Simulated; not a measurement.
# Molecular dynamics, with input and output: C2H7SSb (part 5 of 5)

C2H7SSb; UKS PBE/def2-SVP. It belongs to a series of runs on one base structure; here: dynamics from the start.

Geometry of the input (Å):
```
C  -1.0639  1.2806  -0.4016
Sb 0.4251  -0.2021  -1.0345
C  1.4557  -0.1953  0.9035
S  -1.0026  -2.1729  -0.5253
H  -0.5702  2.2685  -0.3055
H  -1.5018  0.9886  0.5719
H  -1.8641  1.3431  -1.1633
H  0.7225  -0.3094  1.7246
H  2.1791  -1.0321  0.9351
H  1.9989  0.7641  1.0200
H  -0.7132  -2.7903  -1.7044
```

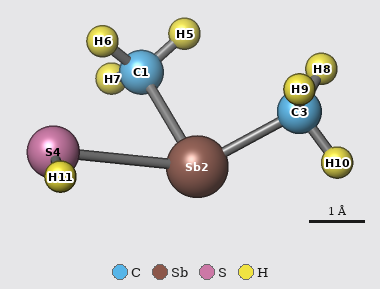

**Figure 1.** The geometry at step 134 of the log (ball-and-stick view, seen at a tilt; atoms are numbered from 1 in the order of the input).

Trajectory as extended XYZ, continued:
```
11
Properties=species:S:1:pos:R:3:forces:R:3 step=119 time_fs=59.5 energy=-19546.24132 temperature=873.8
C    -1.5505    0.9039   -0.0771    0.6500  -0.3055   0.9302
Sb    0.5575   -0.2544   -0.9378   -3.4341   0.2208  -0.6395
C     1.9032    0.5462    0.5691   -2.7283  -0.6805   3.2628
S    -1.5003   -2.1273   -0.9209    1.0802   0.4013   0.5655
H    -0.8956    1.5140    0.6420   -1.0792   0.0637  -0.9338
H    -2.2047    0.1899    0.6474    1.3118   1.1920  -2.0693
H    -2.1137    1.4773   -0.9277    0.8914  -0.8656   1.5097
H     1.7836    1.5180    1.1258   -0.4479  -0.6816  -0.2285
H     2.1640   -0.3093    1.2226    0.1108   0.2684   0.4302
H     2.6684    0.6355   -0.0797    3.5606   0.5673  -2.6840
H    -0.8560   -3.2635   -0.5383    0.0847  -0.1804  -0.1432
11
Properties=species:S:1:pos:R:3:forces:R:3 step=121 time_fs=60.5 energy=-19546.28575 temperature=909.3
C    -1.5355    0.9056   -0.0797    0.0428   0.2103   0.4000
Sb    0.5579   -0.2531   -0.9360   -3.4626   0.2539  -0.6684
C     1.9026    0.5539    0.5690   -0.9301  -1.0648   0.5638
S    -1.5062   -2.1366   -0.9234    0.8128   0.9102   0.4185
H    -0.9030    1.5150    0.6642   -1.0320   0.1189  -1.0862
H    -2.1955    0.2141    0.6428    1.2341   0.9244  -1.9434
H    -2.1684    1.4948   -0.9373    1.5606  -1.2228   2.0672
H     1.7939    1.4963    1.0943   -0.5778   0.4955   0.4297
H     2.1494   -0.2911    1.2015    0.2746  -0.3430   0.9828
H     2.7151    0.6194   -0.1023    1.7183   0.3670  -1.1711
H    -0.8643   -3.2598   -0.5764    0.3592  -0.6495   0.0073
11
Properties=species:S:1:pos:R:3:forces:R:3 step=123 time_fs=61.5 energy=-19546.27127 temperature=898.0
C    -1.5205    0.9075   -0.0820   -0.2118   0.6341  -0.1718
Sb    0.5579   -0.2518   -0.9342   -3.4654   0.2882  -0.6943
C     1.9011    0.5606    0.5693    0.9375  -1.7544  -1.9770
S    -1.5119   -2.1456   -0.9258    0.6139   1.2838   0.3361
H    -0.9202    1.5172    0.6761   -0.8145   0.2763  -1.0440
H    -2.1747    0.2469    0.6197    0.8987   0.3728  -1.5113
H    -2.2083    1.5008   -0.9274    1.9561  -1.3145   2.1634
H     1.7985    1.4793    1.0669   -0.6748   1.7361   1.0675
H     2.1373   -0.2760    1.1897    0.4097  -0.8012   1.3745
H     2.7783    0.6069   -0.1362   -0.2095   0.2602   0.3637
H    -0.8693   -3.2622   -0.6144    0.5602  -0.9815   0.0934
11
Properties=species:S:1:pos:R:3:forces:R:3 step=125 time_fs=62.5 energy=-19546.24563 temperature=877.5
C    -1.5056    0.9099   -0.0844   -0.0386   1.0944  -0.9488
Sb    0.5577   -0.2504   -0.9325   -3.4559   0.3198  -0.7202
C     1.9004    0.5660    0.5681    2.1181  -2.2425  -3.1832
S    -1.5174   -2.1543   -0.9281    0.5729   1.3786   0.3429
H    -0.9451    1.5221    0.6780   -0.4684   0.5163  -0.8186
H    -2.1455    0.2831    0.5824    0.2462  -0.5059  -0.7151
H    -2.2296    1.4943   -0.8970    2.1063  -1.2062   1.9168
H     1.7968    1.4786    1.0495   -0.6747   2.2870   1.3016
H     2.1292   -0.2683    1.1908    0.4405  -0.8494   1.4327
H     2.8399    0.5969   -0.1670   -1.4481   0.2417   1.3020
H    -0.8689   -3.2738   -0.6516    0.6017  -1.0337   0.0899
11
Properties=species:S:1:pos:R:3:forces:R:3 step=128 time_fs=64.0 energy=-19546.33524 temperature=953.1
C    -1.4832    0.9153   -0.0897    1.1068   1.6536  -2.0779
Sb    0.5568   -0.2484   -0.9301   -3.4385   0.3573  -0.7625
C     1.9027    0.5707    0.5616    2.8044  -1.7438  -2.4581
S    -1.5254   -2.1665   -0.9313    0.8389   0.9650   0.4677
H    -0.9896    1.5395    0.6675    0.1209   0.9096  -0.2495
H    -2.1002    0.3248    0.5171   -1.0883  -2.1710   0.8969
H    -2.2245    1.4639   -0.8191    1.7204  -0.6119   0.8675
H     1.7827    1.5158    1.0452   -0.4409   1.0901   0.6203
H     2.1244   -0.2705    1.2171    0.2727  -0.1531   0.8983
H     2.9049    0.5864   -0.1889   -2.2355   0.2600   1.8291
H    -0.8582   -3.3088   -0.7060    0.3389  -0.5558  -0.0317
11
Properties=species:S:1:pos:R:3:forces:R:3 step=130 time_fs=65.0 energy=-19546.40823 temperature=1015.4
C    -1.4672    0.9204   -0.0952    2.1234   1.2295  -1.7568
Sb    0.5559   -0.2470   -0.9285   -3.4219   0.3782  -0.7920
C     1.9069    0.5721    0.5547    2.7976  -1.0340  -1.2071
S    -1.5304   -2.1743   -0.9333    1.1351   0.4970   0.5547
H    -1.0187    1.5614    0.6567    0.4062   1.0345   0.1148
H    -2.0809    0.3291    0.4819   -1.4667  -2.7651   1.5035
H    -2.2000    1.4357   -0.7554    0.7944   0.1971  -0.4118
H     1.7676    1.5556    1.0508   -0.2096  -0.2375  -0.0700
H     2.1248   -0.2749    1.2461    0.1031   0.4742   0.3569
H     2.9225    0.5824   -0.1823   -2.3102   0.2719   1.8267
H    -0.8466   -3.3395   -0.7425    0.0485  -0.0459  -0.1188
11
Properties=species:S:1:pos:R:3:forces:R:3 step=132 time_fs=66.0 energy=-19546.44856 temperature=1049.9
C    -1.4496    0.9265   -0.1020    2.9605  -0.2418  -0.0421
Sb    0.5547   -0.2455   -0.9270   -3.3903   0.3990  -0.8209
C     1.9133    0.5726    0.5469    2.4606  -0.4732   0.0670
S    -1.5350   -2.1819   -0.9351    1.4222   0.0523   0.6043
H    -1.0439    1.5931    0.6469    0.5244   0.9182   0.3082
H    -2.0751    0.3076    0.4605   -0.9093  -2.3529   1.2431
H    -2.1684    1.4095   -0.6959   -0.7364   1.2889  -2.0346
H     1.7505    1.5934    1.0559   -0.0031  -1.2716  -0.5991
H     2.1261   -0.2748    1.2786   -0.0447   0.9635  -0.1379
H     2.9181    0.5811   -0.1583   -2.0539   0.2793   1.5821
H    -0.8346   -3.3707   -0.7801   -0.2298   0.4383  -0.1701
11
Properties=species:S:1:pos:R:3:forces:R:3 step=134 time_fs=67.0 energy=-19546.46693 temperature=1067.1
C    -1.4296    0.9324   -0.1088    3.2561  -1.8921   1.9982
Sb    0.5532   -0.2440   -0.9256   -3.3309   0.4197  -0.8464
C     1.9218    0.5727    0.5391    1.6465  -0.1342   1.2948
S    -1.5392   -2.1895   -0.9367    1.6422  -0.2757   0.6111
H    -1.0643    1.6334    0.6399    0.5000   0.5486   0.2795
H    -2.0776    0.2640    0.4507    0.1631  -1.2243   0.4912
H    -2.1437    1.3955   -0.6556   -2.1195   2.1041  -3.2592
H     1.7333    1.6192    1.0554    0.1439  -1.8539  -0.9028
H     2.1271   -0.2656    1.3099   -0.1459   1.2232  -0.4957
H     2.8944    0.5824   -0.1193   -1.3157   0.2827   1.0086
H    -0.8247   -3.3977   -0.8193   -0.4398   0.8019  -0.1793
11
Properties=species:S:1:pos:R:3:forces:R:3 step=137 time_fs=68.5 energy=-19546.58606 temperature=1166.7
C    -1.3951    0.9383   -0.1158    1.3659  -2.1529   2.7238
Sb    0.5506   -0.2418   -0.9236   -3.1586   0.4413  -0.8780
C     1.9364    0.5727    0.5297   -0.9336   0.0303   3.2656
S    -1.5446   -2.2010   -0.9388    1.7946  -0.4751   0.5634
H    -1.0861    1.7020    0.6337    0.3615  -0.2474  -0.0326
H    -2.0759    0.1803    0.4428    1.3986   0.4819  -0.4301
H    -2.1435    1.4107   -0.6525   -1.4377   1.3699  -2.6852
H     1.7104    1.6246    1.0382    0.2269  -1.9590  -0.9937
H     2.1258   -0.2300    1.3475   -0.1989   1.1695  -0.6972
H     2.8401    0.5894   -0.0462    1.1612   0.2940  -0.7011
H    -0.8180   -3.4234   -0.8812   -0.5800   1.0476  -0.1349
11
Properties=species:S:1:pos:R:3:forces:R:3 step=139 time_fs=69.5 energy=-19546.58649 temperature=1168.5
C    -1.3704    0.9401   -0.1179   -0.6226  -1.2263   1.9879
Sb    0.5485   -0.2402   -0.9224   -2.9803   0.4410  -0.9002
C     1.9456    0.5727    0.5264   -3.0534  -0.1084   4.2649
S    -1.5475   -2.2089   -0.9400    1.7668  -0.4026   0.5144
H    -1.0962    1.7459    0.6297    0.2835  -0.7498  -0.2652
H    -2.0596    0.1279    0.4336    1.7318   1.2425  -0.7055
H    -2.1620    1.4386   -0.6837    0.1846   0.1507  -1.3881
H     1.6976    1.6048    1.0150    0.1626  -1.5278  -0.8277
H     2.1227   -0.1922    1.3644   -0.1658   0.8580  -0.5719
H     2.8143    0.5976   -0.0034    3.2420   0.3193  -2.0213
H    -0.8203   -3.4283   -0.9242   -0.5492   1.0036  -0.0873
11
Properties=species:S:1:pos:R:3:forces:R:3 step=141 time_fs=70.5 energy=-19546.57634 temperature=1161.9
C    -1.3462    0.9409   -0.1183   -2.0058  -0.3598   1.1710
Sb    0.5461   -0.2386   -0.9212   -2.7647   0.4222  -0.9274
C     1.9524    0.5726    0.5266   -3.6775  -0.4964   3.8860
S    -1.5499   -2.2169   -0.9410    1.6331  -0.1663   0.4698
H    -1.1035    1.7827    0.6231    0.2456  -1.1231  -0.4204
H    -2.0270    0.0873    0.4178    1.7525   1.6879  -0.7645
H    -2.1789    1.4681   -0.7284    1.4488  -0.8079  -0.2968
H     1.6864    1.5707    0.9840   -0.0428  -0.6194  -0.4630
H     2.1179   -0.1464    1.3761   -0.0742   0.3479  -0.2100
H     2.8185    0.6089    0.0206    3.9023   0.3184  -2.4005
H    -0.8278   -3.4237   -0.9680   -0.4173   0.7963  -0.0441
11
Properties=species:S:1:pos:R:3:forces:R:3 step=143 time_fs=71.5 energy=-19546.66512 temperature=1235.7
C    -1.3236    0.9414   -0.1178   -2.6082   0.2377   0.4424
Sb    0.5436   -0.2370   -0.9201   -2.5274   0.3823  -0.9589
C     1.9563    0.5721    0.5297   -2.0335  -1.1223   1.8748
S    -1.5518   -2.2250   -0.9419    1.3996   0.2217   0.4469
H    -1.1084    1.8089    0.6126    0.2521  -1.3176  -0.4522
H    -1.9777    0.0626    0.3948    1.5225   1.8321  -0.6487
H    -2.1824    1.4902   -0.7761    2.1183  -1.3641   0.4129
H     1.6746    1.5310    0.9487   -0.4078   0.7587   0.0614
H     2.1126   -0.0972    1.3859    0.0704  -0.2848   0.3539
H     2.8588    0.6231    0.0225    2.4036   0.2169  -1.5094
H    -0.8392   -3.4115   -1.0123   -0.1897   0.4394  -0.0232
11
Properties=species:S:1:pos:R:3:forces:R:3 step=146 time_fs=73.0 energy=-19546.70953 temperature=1275.3
C    -1.2935    0.9425   -0.1165   -2.3756   0.9250  -0.7316
Sb    0.5394   -0.2345   -0.9186   -2.1450   0.2872  -1.0124
C     1.9598    0.5695    0.5366    1.3038  -1.9518  -1.2808
S    -1.5539   -2.2368   -0.9430    0.9305   0.9731   0.4862
H    -1.1111    1.8247    0.5892    0.3364  -1.2165  -0.2278
H    -1.8781    0.0576    0.3497    0.7087   1.3530  -0.1357
H    -2.1493    1.4982   -0.8393    2.3502  -1.6749   0.9519
H     1.6483    1.4895    0.8982   -0.9578   2.6363   0.6417
H     2.1062   -0.0303    1.4087    0.2938  -1.0241   1.1323
H     2.9551    0.6478    0.0023   -0.7106  -0.0467   0.2414
H    -0.8588   -3.3869   -1.0791    0.2655  -0.2607  -0.0651
11
Properties=species:S:1:pos:R:3:forces:R:3 step=148 time_fs=74.0 energy=-19546.72986 temperature=1293.3
C    -1.2759    0.9442   -0.1163   -1.6096   1.4890  -1.6913
Sb    0.5363   -0.2328   -0.9176   -1.8785   0.2063  -1.0524
C     1.9631    0.5659    0.5404    2.3497  -1.6271  -1.8417
S    -1.5549   -2.2444   -0.9435    0.6453   1.4164   0.5572
H    -1.1089    1.8205    0.5706    0.4321  -0.8705   0.1038
H    -1.8021    0.0710    0.3173   -0.1581   0.4150   0.4637
H    -2.0993    1.4839   -0.8707    2.1574  -1.6432   1.0482
H     1.6202    1.4904    0.8714   -0.8858   2.5320   0.4937
H     2.1052    0.0032    1.4362    0.3441  -1.0551   1.1527
H     3.0151    0.6640   -0.0107   -1.9370  -0.1968   0.9022
H    -0.8693   -3.3726   -1.1244    0.5403  -0.6660  -0.1360
11
Properties=species:S:1:pos:R:3:forces:R:3 step=150 time_fs=75.0 energy=-19546.79287 temperature=1346.2
C    -1.2595    0.9470   -0.1174   -0.4925   2.0614  -2.6189
Sb    0.5332   -0.2311   -0.9168   -1.6069   0.1189  -1.0888
C     1.9682    0.5610    0.5427    2.4169  -0.5827  -1.2209
S    -1.5558   -2.2516   -0.9439    0.4983   1.6347   0.6236
H    -1.1027    1.8081    0.5530    0.5432  -0.3357   0.5415
H    -1.7277    0.0881    0.2894   -1.1274  -0.9144   1.1799
H    -2.0289    1.4540   -0.8923    1.6807  -1.4117   0.8846
H     1.5840    1.5149    0.8490   -0.3594   1.2983   0.0542
H     2.1074    0.0268    1.4745    0.2837  -0.7160   0.6479
H     3.0570    0.6784   -0.0153   -2.5155  -0.3074   1.1979
H    -0.8748   -3.3645   -1.1710    0.6788  -0.8454  -0.2010
```

Key numbers:

```json
{"quantity": "outcome", "value": "finished"}
{"quantity": "mean temperature over the second half", "value": "1143 K"}
{"quantity": "trajectory", "value": "150 steps, 75 fs"}
{"quantity": "ensemble", "value": "nve"}
{"quantity": "temperature in the input", "value": "3000.0 K"}
{"quantity": "time step", "value": "0.5 fs"}
{"quantity": "potential energy (last step)", "value": "−19546.7929 eV"}
{"quantity": "mean-field energy (last step)", "value": "−19546.7929 eV"}
{"quantity": "largest force (length of the vector) (last step)", "value": "3.369 eV/Å"}
{"quantity": "wall time", "value": "14 min (CPU time 27 min)"}
{"quantity": "peak memory", "value": "0.2 GiB"}
```

Notes:

So short a trajectory is not equilibrated.

Hardware: 2 threads of Arm Neoverse N1. The host was shared with other jobs. The program was a development build.
